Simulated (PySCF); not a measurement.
# C$_{6}$H$_{10}$AlF (SMILES CC=C=CC[CH2][AlH][F]): what the fields show

```xyz
18

C     3.1536   -0.1459   -1.0114
C     2.3018    0.7934   -0.2132
C     1.0061    0.7360   -0.1524
C    -0.2858    0.6773   -0.0836
C    -1.1043   -0.1231    0.8810
C    -2.0096   -1.0969    0.0947
Al   -2.7211    0.0114   -1.4144
F    -3.6381    1.3646   -1.1739
H     2.5479   -0.9226   -1.4703
H     3.6759    0.4031   -1.7945
H     3.9030   -0.6080   -0.3698
H     2.8331    1.5621    0.3354
H    -0.8975    1.2470   -0.8049
H    -0.4543   -0.6554    1.5796
H    -1.7322    0.5663    1.4567
H    -2.7031   -1.5733    0.7974
H    -1.3875   -1.9070   -0.3081
H    -2.4966   -0.3227   -2.8893
```

Geometry: GFN2-xTB.

All numbers below come from PBE0/pcSseg-1, SCF density, gas phase, non-relativistic (PySCF 2.14.0).

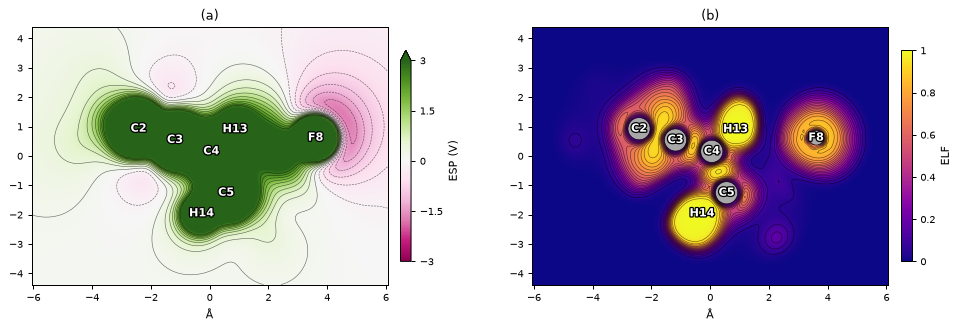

Figure 1. (a) electrostatic potential; (b) electron localisation function on the plane of atoms C5, C4 and H13. Grey discs cover the atomic cores in the ELF map.

> What does the map show?

The plane passes through C, F and H nuclei.
C–C (1.30 Å): the ELF peaks at about 0.90 between the atoms: a multiple bond.
C–H (1.10 Å): the ELF climbs to about 1 towards the hydrogen, as it does in any bond to H (a covalent bond by its length).
C–C (1.50 Å): the ELF peaks at about 0.95 between the atoms: a shared electron pair.
The ELF also peaks beside F8, away from the bonds: lone-pair regions.
In this plane, outside the dense part of the molecule, the potential is most negative (−1.7 V) near F8.

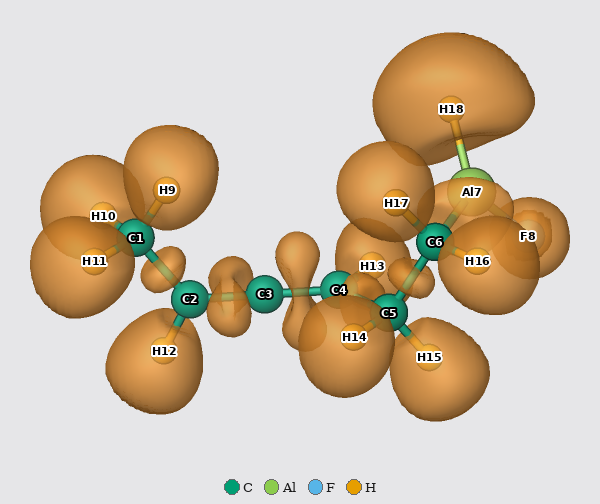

Figure 2. Isosurface of the ELF at 0.8 (orange), seen at an oblique angle. Only the valence region is drawn (cores and ρ < 0.01 e/Å³ removed).

> What do the ELF domains correspond to?

The ELF exceeds this value in one region between bonded Al–C atoms (shared pairs), five regions between bonded C–C atoms (shared pairs), ten regions around hydrogen nuclei and one region wrapped around F (its valence shell). Along the contacts the grid gives the following. Al–F (1.65 Å): the ELF peaks at about 0.85 in the valence shell of F, 0.5 Å from its nucleus, and is about 0.30 at the midpoint.

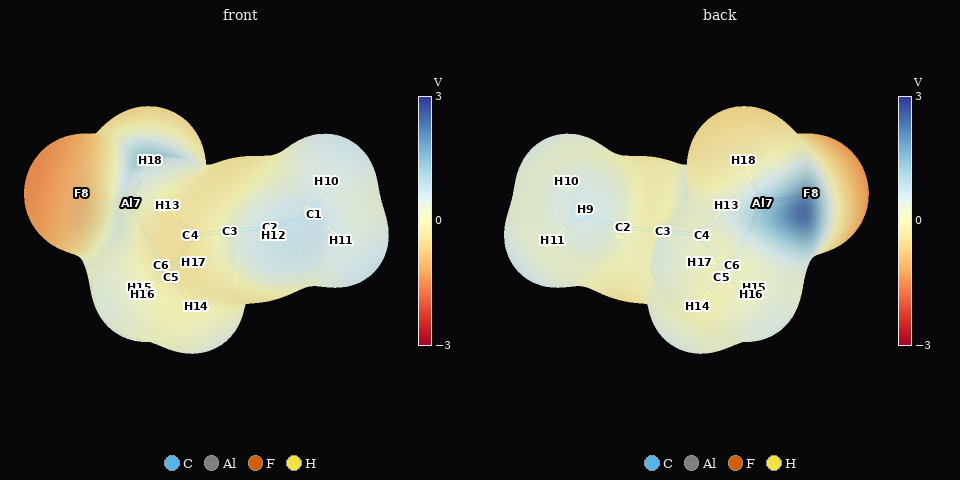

Figure 3. The electrostatic potential painted on the density surface at 0.001 e/bohr³, seen from the front and from behind; red is negative and blue positive.

> Where is the surface potential most negative and most positive?

The most negative region (about −1.4 V) lies over F8, the most positive (about +2.3 V) over Al7.

> What dipole moment does the calculation give?

Its dipole moment is 2.83 D.

Timing: the PBE0/pcSseg-1 NMR shielding run behind this (18 atoms in its input) took 41 s on one thread of Arm Neoverse V2, with a peak memory of 0.9 GiB. The host was shared with other jobs.
